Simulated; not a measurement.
**Cs on Al(111): change of the work function**

Wanted: Δφ(θ) for Cs/Al(111), starting from the fcc site.

Method: plane-wave DFT, PBE, built-in PAW.

### 1. The structure

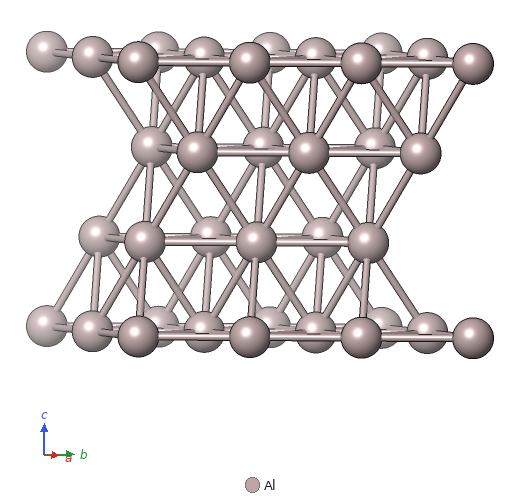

The starting structure, seen from the side, with the c axis up (aluminium light grey). 2×3×1 cells are drawn. Some periodic images of atoms are drawn too.

The cell holds 4 atoms: 4 Al. Cell: a = 2.864 Å, b = 2.864 Å, c = 25.015 Å, α = 90.0°, β = 90.0°, γ = 60.0°. Vacuum lies along c.

### 2. The clean slab

The bare slab comes first, as the zero from which every change is counted. The two lowest layers are held at bulk places and the upper ones relax. The dipole correction removes the false field that a one-sided slab makes across the periodic vacuum, so each face gets a flat vacuum level of its own.

input.yaml

```yaml
crystal:
  lattice:
    - [2.8637824638, 0.0, 0.0]
    - [1.4318912319, 2.4801083646, 0.0]
    - [0.0, 0.0, 25.0148057707]
  atoms:
    - { symbol: Al, position: [0.0, 0.0, 0.3597869231] }
    - { symbol: Al, position: [0.3333333333, 0.3333333333, 0.4532623077] }
    - { symbol: Al, position: [0.6666666667, 0.6666666667, 0.5467376923] }
    - { symbol: Al, position: [0.0, 0.0, 0.6402130769] }
kpoints:
  mp_grid: { grid: [12, 12, 1] }
hamiltonian:
  xc: pbe
scf:
  occupations: { method: fermi_dirac, width: 0.1 }
  convergence: { dr2_threshold: 1.0e-08 }
efield:
  axis: 3
  dipole_correction: true
  ramp_position: 0.97
  ramp_width: 0.06
relax:
  f_tol: 0.02
  max_steps: 60
  constraints: [{ sites: [0, 1] }]
output:
  write_potential: true
  write_density: true
  volumetric_format: npy
```

On the command line:

```sh
$ dft run input.yaml --threads 2 --pin off --max-ram 3072MiB --backend cpu --events-out ev --progress --plain --runs-dir out
```

Numbers of over 12 decimals in the logs are rounded to 6 here.

The log of the run:

```text
Engine: dft, aarch64-unknown-linux-gnu
Pseudopotentials: kind: paw
Pseudopotential: Al, paw, valence charge 3, recommended cutoff 420 eV (normal), Al.paw
Functional definition: PBE
  parameter kappa = 0.804
  parameter beta = 0.066725
  exchange = pbe_x(kappa = kappa, mu = beta*pi^2/3)
  correlation = pbe_c(beta = beta)
Crystal: 4 atoms, lattice volume = 177.667 Å³
Basis set: ecut = 420 eV, 3467 PW (Γ), exchange–correlation on 40×40×360 points (8 copies of the dense FFT grid, shifted against one another)
Bands: 10, of which v1, the nominal top of the filled ones, is band 6 counted from 1 (5 counted from 0)
Symmetry: 6 space group operations
k-points: 19 of 144 (time reversal used)
Non-local potential: Al, projectors of the file, l = 0: 2, l = 1: 2, l = 2: 1
PAW form: soft (Blöchl's): semilocal exchange-correlation on the pseudo side does not see the compensation charge
PAW one-centre angular grid: Al, 110 points (default); XC on 64 Gauss nodes
Initial density: superposition of atomic densities (neutral atoms: chi_scale 0, normalization atom), corrected by the library's trained network
Initial wavefunctions: pseudopotential atomic-orbital guess
Functional: x = pbe(κ = 0.804, μ = 0.219515), c = pbe(β = 0.066725)
SCF iter   1: F=—  HF=-2149.281065 eV  |F-HF|=—  |Δ(HF+E_count)|=         —  Δρ=1.37e-3  dr2=4.13e-2  ethr=1.77e-3  p=-0.000 e·Å  D=-1.79e-14 V/Å  ΔV_dip=0.00 eV  dr2_dipole=1.23e-6  V_vac-E_F(+/−)=3.96/3.96 eV  ⟨swp⟩=8.2  Hψ=1709  notcnv=0
efield: sawtooth ramp at fractional position 0.9700 (set: `efield.ramp_position`, or a place that a band, a saddle search or an elastic batch's reference lends), width 0.0600; the density the first Hamiltonian is built on has a dipole p = -0.000 e·Å; the dipole correction subtracts the counter field D = -1.79e-14 V/Å, which shifts the + side's vacuum level by +0.00 eV against the − side's; the planar-averaged density in the ramp window peaks in size at 6.8e-6 e/Å³
preconditioner: auto → LDOS  [metal: Δε(μ)=0.035 eV  Ē_g=6.481 eV  σ=0.100 eV  W_gap=0.09  n_scr=12 (ndim 8)  ℏωp=9.7 eV  f_vac=0.517  D(μ)=1.93/eV (n_scr^D=10)  β→1.0]
SCF iter   2: F=—  HF=-2149.278663 eV  |F-HF|=—  |Δ(HF+E_count)|=   2.40e-3  Δρ=4.15e-4  dr2=5.50e-4  ethr=3.44e-4  p=-0.000 e·Å  D=-2.16e-5 V/Å  ΔV_dip=0.00 eV  dr2_dipole=9.75e-7  V_vac-E_F(+/−)=4.05/4.05 eV  ⟨swp⟩=1.4  Hψ=364  notcnv=0
SCF iter   3: F=—  HF=-2149.278781 eV  |F-HF|=—  |Δ(HF+E_count)|=   1.18e-4  Δρ=1.46e-4  dr2=1.74e-4  ethr=4.59e-6  p=-0.000 e·Å  D=-1.14e-5 V/Å  ΔV_dip=0.00 eV  dr2_dipole=2.68e-9  V_vac-E_F(+/−)=4.05/4.05 eV  ⟨swp⟩=2.3  Hψ=349  notcnv=0
SCF iter   4: F=—  HF=-2149.278775 eV  |F-HF|=—  |Δ(HF+E_count)|=   6.25e-6  Δρ=2.72e-5  dr2=6.01e-6  ethr=1.45e-6  p=-0.000 e·Å  D=-4.98e-6 V/Å  ΔV_dip=0.00 eV  dr2_dipole=2.20e-9  V_vac-E_F(+/−)=4.05/4.05 eV  ⟨swp⟩=2.6  Hψ=311  notcnv=0
SCF iter   5: F=—  HF=-2149.278723 eV  |F-HF|=—  |Δ(HF+E_count)|=   5.25e-5  Δρ=8.22e-6  dr2=2.22e-7  ethr=5.01e-8  p=-0.000 e·Å  D=-2.02e-6 V/Å  ΔV_dip=0.00 eV  dr2_dipole=6.48e-11  V_vac-E_F(+/−)=4.05/4.05 eV  ⟨swp⟩=2.3  Hψ=315  notcnv=0
SCF iter   6: F=—  HF=-2149.278723 eV  |F-HF|=—  |Δ(HF+E_count)|=   3.20e-7  Δρ=1.90e-6  dr2=2.67e-8  ethr=1.85e-9  p=-0.000 e·Å  D=-6.66e-7 V/Å  ΔV_dip=0.00 eV  dr2_dipole=4.13e-15  V_vac-E_F(+/−)=4.05/4.05 eV  ⟨swp⟩=2.4  Hψ=314  notcnv=0
SCF iter   7: F=-2149.278723 eV  HF=-2149.278723 eV  |F-HF|=4.15e-9  |Δ(HF+E_count)|=   1.70e-8  Δρ=3.92e-7  dr2=9.37e-10  ethr=8.33e-11  p=-0.000 e·Å  D=-7.30e-8 V/Å  ΔV_dip=0.00 eV  dr2_dipole=1.46e-13  V_vac-E_F(+/−)=4.05/4.05 eV  ⟨swp⟩=9.1  Hψ=1233  notcnv=0
SCF 1 converged in 7 iterations: F = -2149.278723 eV  dr2 = 9.37e-10
  greatest PAW one-centre occupation: 0.462 electrons in one spin orbital (limit 2), on the Al atom at site 0 (counted from 0), in its partial waves of l = 0
relax step   1: F+E_penalty+E_count = -2149.27872285 eV  Δ(F+E_penalty+E_count) = +0.000e0 eV  max|allowed force component| = 1.320e-1 eV/Å  Δτ_max = 0.0000 Å  (7 SCF iters, accepted)
Initial density: handed on by an earlier stage of this run
Initial wavefunctions: those handed on with the density
iter 1 solved again at ethr=3.27e-4 eV; its pass at ethr=3.10e-3 eV (dr2=3.92e-2 eV) is discarded
SCF iter   1: F=—  HF=-2149.285072 eV  |F-HF|=—  |Δ(HF+E_count)|=         —  Δρ=1.34e-3  dr2=3.83e-2  ethr=3.27e-4  p=-0.000 e·Å  D=-7.52e-8 V/Å  ΔV_dip=0.00 eV  dr2_dipole=4.72e-3  V_vac-E_F(+/−)=4.05/4.05 eV  ⟨swp⟩=1.2  Hψ=1170  notcnv=0
efield: sawtooth ramp at fractional position 0.9700 (set: `efield.ramp_position`, or a place that a band, a saddle search or an elastic batch's reference lends), width 0.0600; the density the first Hamiltonian is built on has a dipole p = -0.000 e·Å; the dipole correction subtracts the counter field D = -7.52e-8 V/Å, which shifts the + side's vacuum level by +0.00 eV against the − side's; the planar-averaged density in the ramp window peaks in size at 1.7e-7 e/Å³
preconditioner: auto → LDOS  [metal: Δε(μ)=0.063 eV  Ē_g=6.503 eV  σ=0.100 eV  W_gap=0.15  n_scr=12 (ndim 8)  ℏωp=9.7 eV  f_vac=0.521  D(μ)=1.95/eV (n_scr^D=10)  β→1.0]
SCF iter   2: F=—  HF=-2149.281980 eV  |F-HF|=—  |Δ(HF+E_count)|=   3.09e-3  Δρ=4.25e-4  dr2=1.25e-3  ethr=3.19e-4  p=0.000 e·Å  D=1.82e-7 V/Å  ΔV_dip=-0.00 eV  dr2_dipole=2.59e-4  V_vac-E_F(+/−)=4.03/4.03 eV  ⟨swp⟩=2.1  Hψ=258  notcnv=0
SCF iter   3: F=—  HF=-2149.281849 eV  |F-HF|=—  |Δ(HF+E_count)|=   1.31e-4  Δρ=1.92e-4  dr2=2.96e-4  ethr=1.04e-5  p=0.000 e·Å  D=6.48e-5 V/Å  ΔV_dip=-0.00 eV  dr2_dipole=1.61e-6  V_vac-E_F(+/−)=4.02/4.02 eV  ⟨swp⟩=2.4  Hψ=337  notcnv=0
SCF iter   4: F=—  HF=-2149.281822 eV  |F-HF|=—  |Δ(HF+E_count)|=   2.67e-5  Δρ=2.12e-5  dr2=3.32e-6  ethr=2.46e-6  p=0.000 e·Å  D=8.41e-5 V/Å  ΔV_dip=-0.00 eV  dr2_dipole=8.88e-8  V_vac-E_F(+/−)=4.02/4.02 eV  ⟨swp⟩=2.3  Hψ=272  notcnv=0
SCF iter   5: F=—  HF=-2149.281817 eV  |F-HF|=—  |Δ(HF+E_count)|=   5.30e-6  Δρ=7.09e-6  dr2=1.97e-7  ethr=2.77e-8  p=0.000 e·Å  D=7.28e-5 V/Å  ΔV_dip=-0.00 eV  dr2_dipole=1.99e-8  V_vac-E_F(+/−)=4.02/4.02 eV  ⟨swp⟩=2.4  Hψ=343  notcnv=0
SCF iter   6: F=—  HF=-2149.281817 eV  |F-HF|=—  |Δ(HF+E_count)|=   1.41e-7  Δρ=1.36e-6  dr2=1.11e-8  ethr=1.64e-9  p=0.000 e·Å  D=6.54e-5 V/Å  ΔV_dip=-0.00 eV  dr2_dipole=2.37e-11  V_vac-E_F(+/−)=4.02/4.02 eV  ⟨swp⟩=2.5  Hψ=297  notcnv=0
SCF iter   7: F=-2149.281817 eV  HF=-2149.281817 eV  |F-HF|=2.26e-9  |Δ(HF+E_count)|=   5.33e-9  Δρ=3.42e-7  dr2=9.00e-10  ethr=8.33e-11  p=0.000 e·Å  D=6.31e-5 V/Å  ΔV_dip=-0.00 eV  dr2_dipole=5.33e-14  V_vac-E_F(+/−)=4.02/4.02 eV  ⟨swp⟩=9.1  Hψ=1236  notcnv=0
SCF 2 converged in 7 iterations: F = -2149.281817 eV  dr2 = 9.00e-10
  greatest PAW one-centre occupation: 0.463 electrons in one spin orbital (limit 2), on the Al atom at site 3 (counted from 0), in its partial waves of l = 0
relax step   2: F+E_penalty+E_count = -2149.28181683 eV  Δ(F+E_penalty+E_count) = -3.094e-3 eV  max|allowed force component| = 5.697e-2 eV/Å  Δτ_max = 0.0619 Å  (7 SCF iters, accepted)
SCF iter   1: F=—  HF=-2149.282212 eV  |F-HF|=—  |Δ(HF+E_count)|=         —  Δρ=2.15e-4  dr2=1.06e-3  ethr=4.10e-5  p=0.000 e·Å  D=6.31e-5 V/Å  ΔV_dip=-0.00 eV  dr2_dipole=1.83e-4  V_vac-E_F(+/−)=4.02/4.02 eV  ⟨swp⟩=2.3  Hψ=665  notcnv=0
efield: sawtooth ramp at fractional position 0.9700 (set: `efield.ramp_position`, or a place that a band, a saddle search or an elastic batch's reference lends), width 0.0600; the density the first Hamiltonian is built on has a dipole p = 0.000 e·Å; the dipole correction subtracts the counter field D = 6.31e-5 V/Å, which shifts the + side's vacuum level by -0.00 eV against the − side's; the planar-averaged density in the ramp window peaks in size at 5.2e-8 e/Å³
preconditioner: auto → LDOS  [metal: Δε(μ)=0.068 eV  Ē_g=6.492 eV  σ=0.100 eV  W_gap=0.16  n_scr=12 (ndim 8)  ℏωp=9.7 eV  f_vac=0.520  D(μ)=1.91/eV (n_scr^D=10)  β→1.0]
SCF iter   2: F=—  HF=-2149.282106 eV  |F-HF|=—  |Δ(HF+E_count)|=   1.05e-4  Δρ=1.28e-4  dr2=8.40e-5  ethr=8.82e-6  p=0.000 e·Å  D=7.97e-5 V/Å  ΔV_dip=-0.00 eV  dr2_dipole=8.18e-7  V_vac-E_F(+/−)=4.02/4.02 eV  ⟨swp⟩=1.6  Hψ=363  notcnv=0
SCF iter   3: F=—  HF=-2149.282096 eV  |F-HF|=—  |Δ(HF+E_count)|=   1.06e-5  Δρ=2.29e-5  dr2=9.96e-6  ethr=7.00e-7  p=-0.000 e·Å  D=-1.38e-5 V/Å  ΔV_dip=0.00 eV  dr2_dipole=1.95e-6  V_vac-E_F(+/−)=4.02/4.02 eV  ⟨swp⟩=2.7  Hψ=381  notcnv=0
SCF iter   4: F=—  HF=-2149.282096 eV  |F-HF|=—  |Δ(HF+E_count)|=   1.92e-7  Δρ=5.61e-6  dr2=6.74e-7  ethr=8.30e-8  p=-0.000 e·Å  D=-3.55e-5 V/Å  ΔV_dip=0.00 eV  dr2_dipole=1.17e-7  V_vac-E_F(+/−)=4.02/4.02 eV  ⟨swp⟩=1.4  Hψ=224  notcnv=0
SCF iter   5: F=-2149.282096 eV  HF=-2149.282096 eV  |F-HF|=7.79e-9  |Δ(HF+E_count)|=   4.76e-8  Δρ=9.72e-7  dr2=3.57e-9  ethr=8.33e-11  p=-0.000 e·Å  D=-4.17e-5 V/Å  ΔV_dip=0.00 eV  dr2_dipole=4.91e-10  V_vac-E_F(+/−)=4.02/4.02 eV  ⟨swp⟩=8.5  Hψ=1456  notcnv=0
SCF 3 converged in 5 iterations: F = -2149.282096 eV  dr2 = 3.57e-9
  greatest PAW one-centre occupation: 0.463 electrons in one spin orbital (limit 2), on the Al atom at site 0 (counted from 0), in its partial waves of l = 0
relax step   3: F+E_penalty+E_count = -2149.28209604 eV  Δ(F+E_penalty+E_count) = -2.792e-4 eV  max|allowed force component| = 2.389e-3 eV/Å  Δτ_max = 0.0093 Å  (5 SCF iters, accepted)
NSCF: frozen V_eff on 19 k-points
the band table was solved once a step of the walk had ended and its energy, with any forces and stress, was formed, with the checks that follow a solve (2035 applications of the Hamiltonian). They found nothing against the state; the energy, forces and stress were not computed again (output.eigenvalues in the input reference)
WARN: The input density's exchange-correlation potential varies sharply where the density is thin. Do not read a vacuum level from v_tot or v_xc, or from such a field of the output density. On a cell that repeats whose density bears no net charge and no dipole along the vacuum's axis use v_es (v_loc + v_h of the components); under efield.dipole_correction with no amplitude use v_es + v_field, which holds any external [...]
SCF converged after 5 iterations
Free energy (F): -2149.282096 eV
Harris-Foulkes:  -2149.282096 eV  (|F-HF|=7.79e-9)
Internal energy: -2149.219587 eV  (E = F + TS)
E sigma→0 (E₀):  -2149.250841 eV
Entropy (-TS):   -0.062509 eV (-15.627 meV/atom)
Fermi energy:    0.479266 eV
Dipole field:    D = -0.000073 V/Å  (p = -0.000072 e·Å, saw-weighted, corrected)
Work function:   Φ+ = 4.0205 eV   Φ− = 4.0187 eV
Levels:          The Fermi level and band energies are counted from a zero that moves with the ramp; work functions are not
--- Per-component energies (eV) ---
  E_band       = -44.413710
  E_kinetic    = 87.546440
  E_local      = -3014.590194  (includes V_loc(G=0)·N_el)
  E_nonlocal   = 41.703702
  E_hartree    = 1484.218628
  E_xc         = -156.809171
  E_vxc        = -112.957825  (∫ρ·V_xc dr)
  E_paw        = -1869.225999  (= ΣΔE_a)
  E_vpaw       = -14.554873  (= ΣTr[D̂ρ^β])
  E_aug_tail   = -0.000009  (compensation charges beyond the density's cutoff)
  E_efield     = 0.000000  (sawtooth field / dipole correction)
  E_vefield    = -0.000024  (∫n·V_field dr)
  E_ewald      = 1277.937017
  E_smearing   = -0.062509  (= −TS)
  E_closure    = -0.000000  (closes the sum)
  Σ components = -2149.282096   (vs F -2149.282096, Δ=0.00e0)
--- Forces (eV/Å), atoms counted from 1 ---
  atom   1  Al    -0.00000000     0.00000000     0.01001900
  atom   2  Al    -0.00000000     0.00000000    -0.01099822
  atom   3  Al     0.00000000    -0.00000000    -0.00139935
  atom   4  Al    -0.00000000    -0.00000000     0.00238930
  max |Σ_I F_I| component: 1.07e-5 eV/Å
--- Band table (eV; the first three rows and the last of 19) ---
  k-point 0: bands = ["-10.3221", "-9.2285", "-7.6200", "-5.3461", "-2.8883", "0.0394", "2.5925", "4.0136", "4.4355", "5.4494"]
  k-point 1: bands = ["-10.1555", "-9.0628", "-7.4556", "-5.1818", "-2.7320", "0.1950", "2.7478", "4.1769", "4.6017", "5.6108"]
  k-point 2: bands = ["-9.6568", "-8.5668", "-6.9634", "-4.6912", "-2.2635", "0.6555", "3.1920", "4.6420", "5.0801", "5.6506"]
  k-point 18: bands = ["-2.6054", "-2.5276", "-2.5272", "-1.6010", "-1.5972", "-1.4746", "-0.1635", "-0.1632", "0.8321", "2.3628"]
--- Relaxed structure (3 steps of the walk, 3 accepted, 0 SCFs on fresh bases) ---
  F+E_penalty+E_count = -2149.28209604 eV   max|allowed force component| = 2.389e-3 eV/Å
  atoms:
    - { symbol: Al, position: [0.0, 0.0, 0.3597869231] }
    - { symbol: Al, position: [0.333333, 0.333333, 0.453262] }
    - { symbol: Al, position: [0.666667, 0.666667, 0.544636] }
    - { symbol: Al, position: [0, 0, 0.637923] }
```

Elapsed: 5.6 s, on 2 threads of Arm Neoverse V1, shared host; peak memory 0.35 GiB; 10 s of CPU time.

The steps of the relaxation:

```
step  energy less that of the first step (eV)  largest force component (eV/Å)
   1                                   0.0000                          0.1320
   2                                  -0.0031                          0.0570
   3                                  -0.0034                          0.0024
```

The run keeps the 6 symmetry operations that it works with, so distortions that break them were not tested.

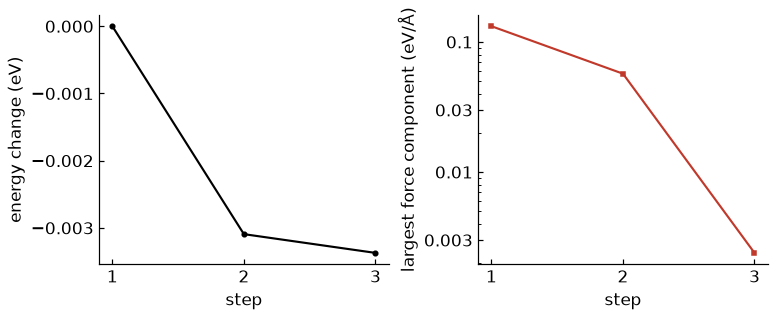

Energy and largest force along the relaxation.

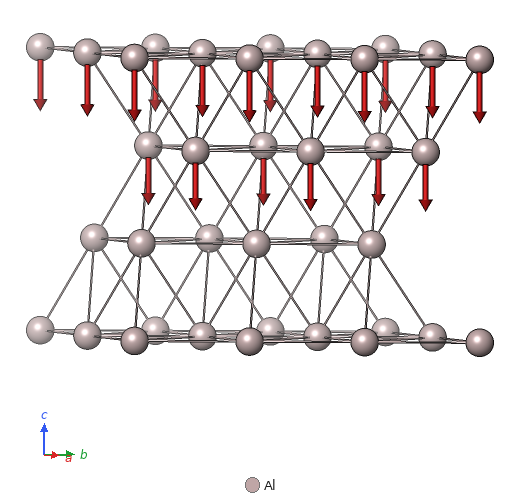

Displacements in the relaxation, exaggerated; the longest in the cell stands for 0.06 Å. 2×3×1 cells are drawn. Some periodic images of atoms are drawn too.

The atoms that moved most (Å):

```
atom     dx     dy      dz  length
 Al4  0.000  0.000  -0.057   0.057
 Al3  0.000  0.000  -0.053   0.053
```

This step gave:

```yaml
energy_at_zero_smearing: -2149.2508 eV
work_function_upper_face: 4.021 eV
dipole_along_the_normal: -7.20e-5 e·Å
```

Running mean over 2.338 Å of the planar mean; the ramp of the sawtooth is left out. The electron's electrostatic potential energy less the Fermi level by z:

```
z (Å)  electron's electrostatic potential energy less the Fermi level (eV)
    4                                                                 4.02
    5                                                                 4.01
    6                                                                 3.92
    7                                                                 2.91
    8                                                                -1.37
    9                                                                -4.40
   10                                                                -4.58
   11                                                                -4.61
   12                                                                -4.78
   13                                                                -4.77
   14                                                                -4.62
   15                                                                -4.59
   16                                                                -4.37
   17                                                                -1.17
   18                                                                 3.02
   19                                                                 3.93
   20                                                                 4.01
   21                                                                 4.02
```

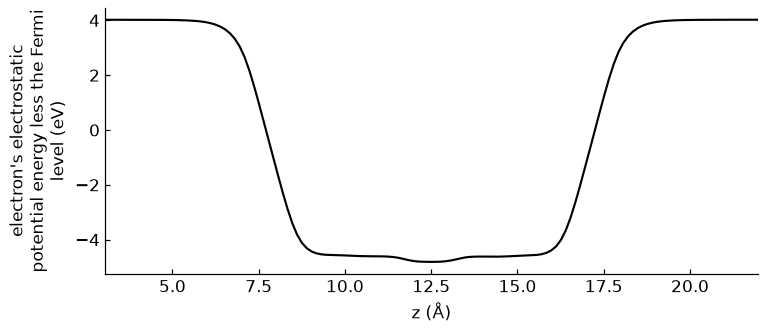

Electron's electrostatic potential energy less the Fermi level, plotted against z.

The relaxation took 3 steps and lowered the energy by 0.0034 eV; the largest force on the free atoms ends at 0.0024 eV/Å.

The work function of the upper face is 4.02 eV.

(Part 1 of 3 ends here.)

[Logs are printed without paths, hosts, clocks, repeated set-up lines and the standing remarks that a program may print on its own settings, such as how far it seeks lower states.]

[Hosts, paths, dates, database ids (printed as entryN), source tags and the programs' standing remarks are cut or masked in the printed files.]

[Maps of the electrostatic potential energy from the program leave out the sawtooth potential of an applied field or a dipole correction, so their vacuum need not be flat; planar profiles and work functions include it.]
